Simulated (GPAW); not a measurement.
# 1T-TaSeTe monolayer: dipole along the normal against field, fitted and tested on a withheld row

System: 1T-TaSeTe monolayer, 1 Te, 1 Ta and 1 Se in the cell. Cell as run: a = 3.594, b = 3.594, c = 21.481 Å, angles 90.0, 90.0, 120.0°, 3 atoms. From the study “1T-TaSeTe monolayer in an electric field”.

Method: GPAW, PAW setups; layer in a repeated cell with vacuum, relaxation of atoms and in-plane cell; induced dipole against applied field (GPAW 26.7.0). Settings shared by all rows: cutoff 400 eV. The relaxation of atoms and cell ran in a fully periodic cell without the dipole layer, so the atoms of this polar layer felt a small spurious field. The cell holds an odd number of electrons, so without spin polarisation it must come out metallic and without a moment, whatever its true state. The layer's cell and atoms come from the relaxation; spin-orbit coupling and temperature are left out.

Results; the value marked ? is withheld:

```
field (V/Å)  dipole along the normal (e·Å)
       -0.2                              ?
       -0.1                        -0.0616
      -0.05                        -0.0434
          0                        -0.0255
       0.05                        -0.0071
        0.1                         0.0111
        0.2                         0.0475
        0.3                         0.0840
```

**Question.** What dipole along the normal should the row at field = -0.2 V/Å hold? Fit a suitable law to the other rows.

**Law.** In a weak field the induced dipole is proportional to the field, so the points should lie on a straight line whose intercept is the permanent dipole. In symbols, p = c0 + c1 F, with dipole along the normal in e·Å.

**Fit.** Least squares on 7 rows: the means are 0.0714286 for F and 7.1429e-4 for the value; the sums about the means are Sxx = 0.119286 and Sxy = 0.0434279. So c1 = Sxy/Sxx = 0.364066 and c0 = 7.1429e-4 − c1 × 0.0714286 = -0.02529.

```
field (V/Å)  computed       fit  computed − fit
       -0.1   -0.0616  -0.06170         0.00010
      -0.05   -0.0434  -0.04349         0.00009
          0   -0.0255  -0.02529        -0.00021
       0.05   -0.0071  -0.00709        -0.00001
        0.1    0.0111   0.01112        -0.00002
        0.2    0.0475   0.04752        -0.00002
        0.3    0.0840   0.08393         0.00007
```

The slope, 0.364 e Å²/V, is the response of the cell; times 14.40 eV Å it is a polarisability volume α of 5.24 Å³. Over the cell's area of 11.19 Å², 4πα/A = 5.89 Å, which in a slab model is d (1 − 1/ε).

**Prediction.** At field = -0.2 V/Å the law predicts -0.09810 e·Å. The computed value is -0.0979 e·Å, 0.00020 above the prediction (0.2 % of it). The row lies beyond the fitted rows, so this is an extrapolation. The miss is 2.1 times the rms residual of the fit, 0.00010.

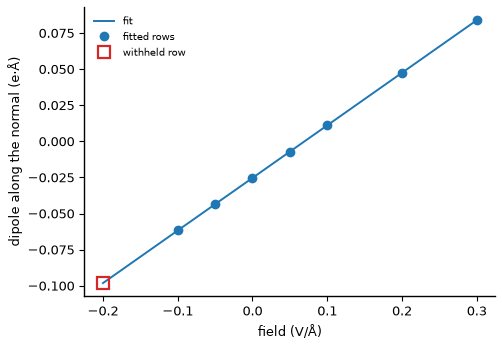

The rows, the fitted law and the withheld row.

Measured cost of this study's runs, whether or not they are used above (GPAW, whole script, PBE, TaTeSe, 3 atoms, k-mesh 9×9, cutoff 400 eV): 8 runs, 31 s to 1.9 min each, on 1 thread of Arm Neoverse V1, shared host.

[Logs are printed without paths, hosts, clocks, repeated set-up lines and the standing remarks that a program may print on its own settings, such as how far it seeks lower states.]

[Hosts, paths, dates, database ids (printed as entryN), source tags and the programs' standing remarks are cut or masked in the printed files.]
